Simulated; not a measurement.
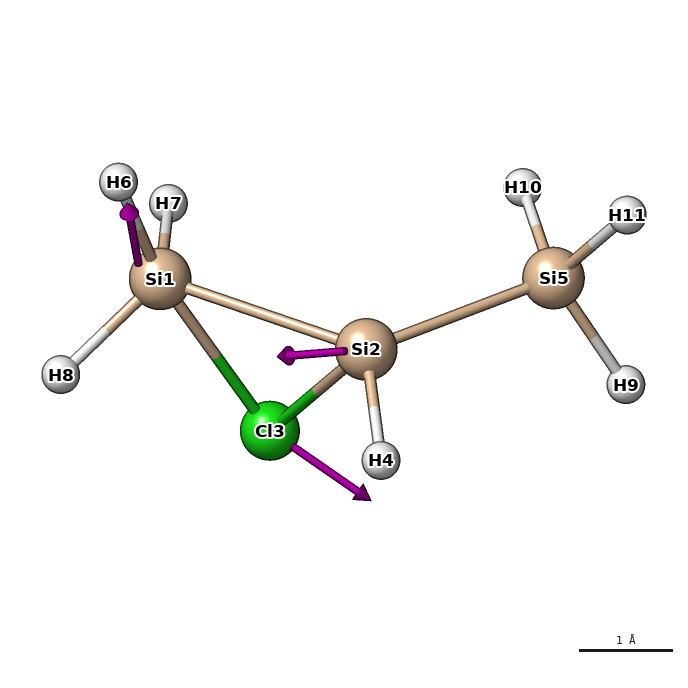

Arrows show the forces on the atoms, 0.5 Å of arrow for 1 eV/Å; forces under a tenth of the largest aren't drawn. Level of theory: PBE0-D4/def2-SVP.

Along which bond is the force strongest?

Si1–Cl3, now 2.339 Å: the forces push its atoms apart, so a first step downhill lengthens it.

List the force components in the frame of the picture (x right, y up, z towards the viewer), in eV/Å.

```csv
atom,Fx,Fy,Fz
Si1,−0.24,1.32,1.54
Si2,−1.49,−0.12,−1.36
Cl3,1.72,−1.19,−0.16
H4,0.00,0.00,−0.01
Si5,0.01,0.00,0.00
H6,0.00,−0.01,−0.01
H7,0.00,−0.01,0.00
H8,0.01,0.01,−0.01
H9,0.00,0.00,0.00
H10,0.00,−0.01,0.01
H11,0.00,−0.01,−0.01
```

Cost: the PBE0-D4/def2-SVP run behind this (11 atoms in its input) took 2.7 min (wall time) on 4 threads of Intel Xeon at 2.5 GHz. The host was shared, and the program was a development build.
